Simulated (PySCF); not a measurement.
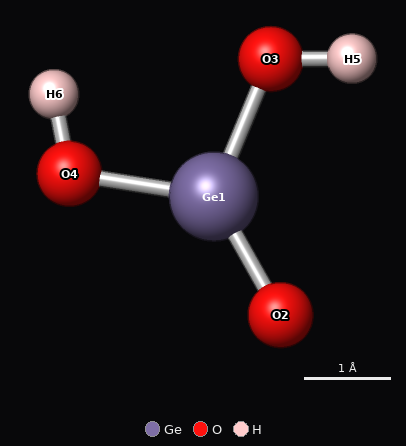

**Figure 1.** The structure (ball-and-stick view, seen on its broad side; atoms are numbered from 1 in the order of the input). Sticks mark near contacts. Bond lengths as drawn: Ge–O 1.63 to 1.75 Å and H–O 0.96 Å.

## Frequency calculation of GeH2O3

System: GeH2O3.
Method: RKS-based PBE0, Ge def2-TZVP, O def2-TZVP, H def2-TZVP; non-relativistic Hamiltonian; density fitting (PySCF 2.14.0).

## Input
```python
from pyscf import gto, scf, dft
mol = gto.M(atom='''
Ge     0.092322    -0.007976    -0.015112
O      1.697427     0.078315    -0.265345
O     -1.037866     1.309919     0.237741
O     -0.931483    -1.412610     0.069453
H     -0.600543     2.167679     0.215951
H     -1.848525    -1.162700     0.229056''',
    basis={'Ge': 'def2-TZVP', 'O': 'def2-TZVP', 'H': 'def2-TZVP'},
    charge=0, spin=0)
mf = dft.RKS(mol, xc='PBE0')
mf.grids.atom_grid = (75, 302)
aux = {'Ge': 'def2-universal-JKFIT', 'O': 'def2-universal-JKFIT', 'H': 'def2-universal-JKFIT'}
mf = mf.density_fit(auxbasis=aux)
mf.conv_tol = 1e-09
mf.diis_space = 10
mf.max_cycle = 60
mf.verbose = 4
mf.kernel()
```

The script is an equivalent of the set-up of the self-consistent field. The run itself was carried out by a driver, which started from the orbitals of the step before it where there was one and computed the further properties.

Launch command:
```bash
OMP_NUM_THREADS=4 python axn.py task.json out
```

## Log
```
init E= -2303.50806260102
  HOMO = -0.305375422720536  LUMO = -0.0604695822871274  gap/eV = 6.66423
cycle= 1 E= -2303.50806260099  delta_E= 2.73e-11  |g|= 7.01e-06  |ddm|= 5.21e-06
  HOMO = -0.305375922574206  LUMO = -0.0604695109096707  gap/eV = 6.66424
Extra cycle  E= -2303.50806260097  delta_E= 2.82e-11  |g|= 1.36e-05  |ddm|= 1e-05
converged SCF energy = -2303.50806260097
```

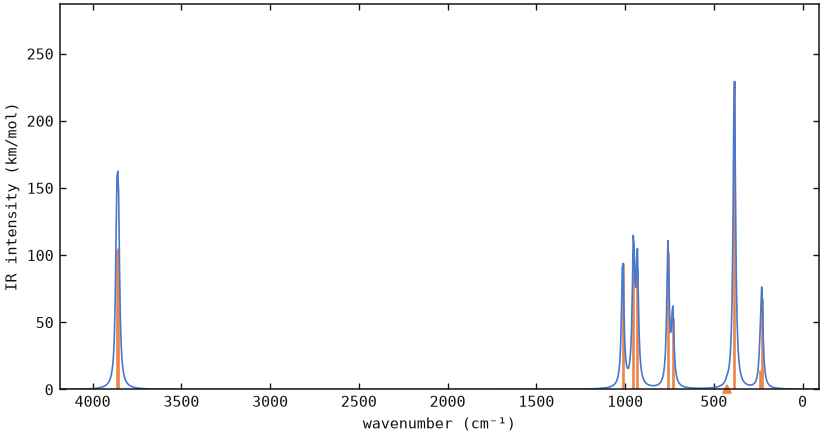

**Figure 2.** Harmonic infrared spectrum, unscaled: sticks (degenerate modes added up, dark ones marked on the axis) with a Lorentzian envelope of 16 cm⁻¹ full width, scaled to the tallest stick. 12 modes from 229 to 3864 cm⁻¹, none imaginary. The strongest line is at 384 cm⁻¹ (229 km/mol). All modes, in cm⁻¹ (km/mol): 229 (22), 230 (46), 240 (14.4), 384 (229), 425 (2.0), 731 (53), 758 (103), 931 (90), 952 (102), 1013 (94), 3854 (105), 3864 (104).

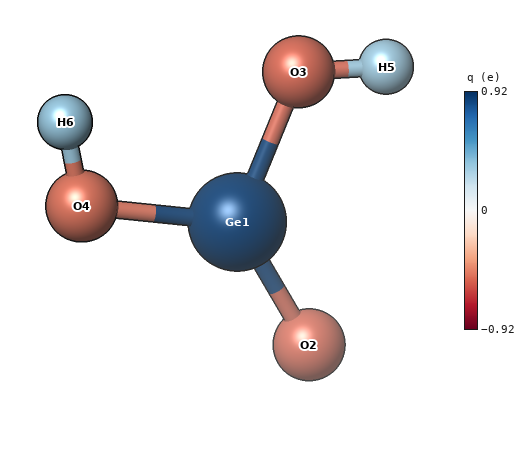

**Figure 3.** Mulliken charges, as the colour of each atom (ball-and-stick view, seen at a tilt; atoms are numbered from 1 in the order of the input; Mulliken charges depend strongly on the basis). By element: Ge +0.88, O −0.53 to −0.50 and H +0.34 e.

## Results in brief

- outcome: converged
- total energy: −2303.508063 hartree
- HOMO: −8.31 eV
- LUMO: −1.65 eV
- zero-point energy: 0.031011 hartree
- dipole moment: 3.86 D
- wavenumbers, lowest and highest: 229 and 3864 cm⁻¹
- hardware: 4 threads of Intel Xeon (Granite Rapids), 32 GiB of memory available, shared host
- wall time: 89 s (CPU time 5.1 min)
- peak memory: 2 GiB
